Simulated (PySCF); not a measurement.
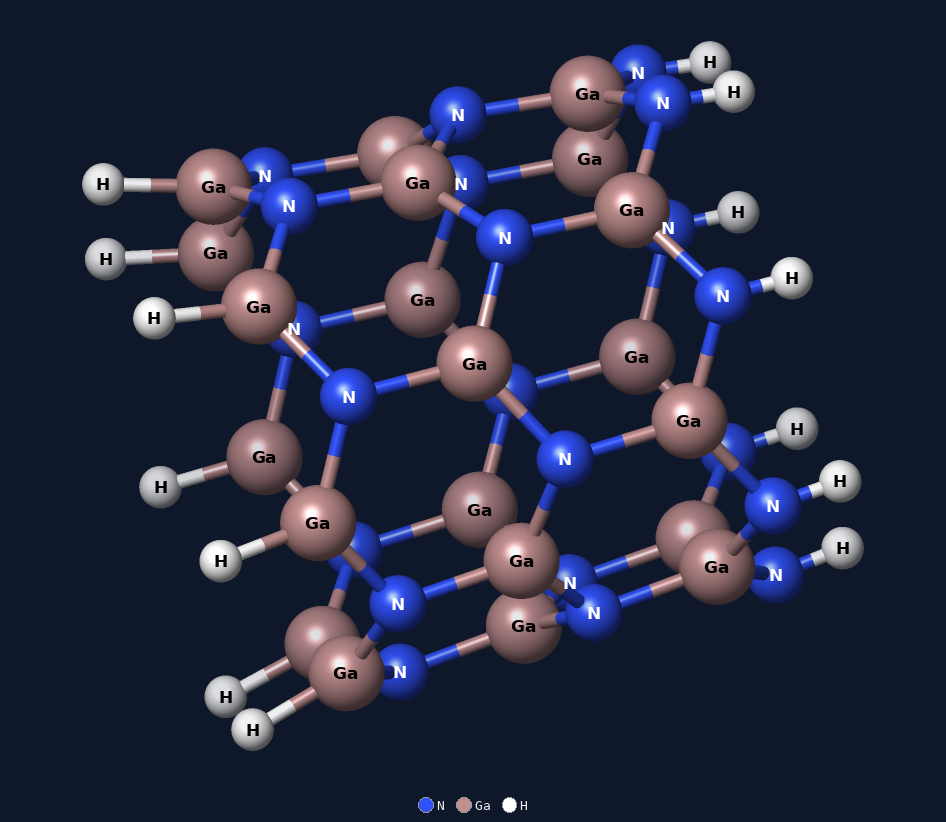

The computed structure is the end point of a GFN2-xTB optimisation. No frequency run is at hand to confirm it as a minimum. Properties computed with PBE/def2-SVP, gas phase (PySCF 2.14.0). Excitations: vertical, linear response.

Predict the main results.

The species is Ga21H14N21.
- dipole moment: 7.40 D
- HOMO energy (Kohn–Sham orbital): −5.61 eV
- LUMO energy (Kohn–Sham orbital): −2.71 eV
- HOMO–LUMO gap: 2.90 eV
- mean static polarisability: 642.6 bohr³
- lowest vertical singlet excitation: 2.93 eV
- its oscillator strength: 0.000

The geometry is semi-empirical. Around Ga such bond lengths and angles can be off by a tenth of an ångström or more and by several degrees, and values that hang on the shape move with them.

Cost: the TDDFT PBE/def2-SVP run behind this (56 atoms in its input) needed 1.8 min of wall time on 8 threads of Intel Xeon 6975P-C, with a peak memory of 6.2 GiB. The host was shared, so the time is rough.
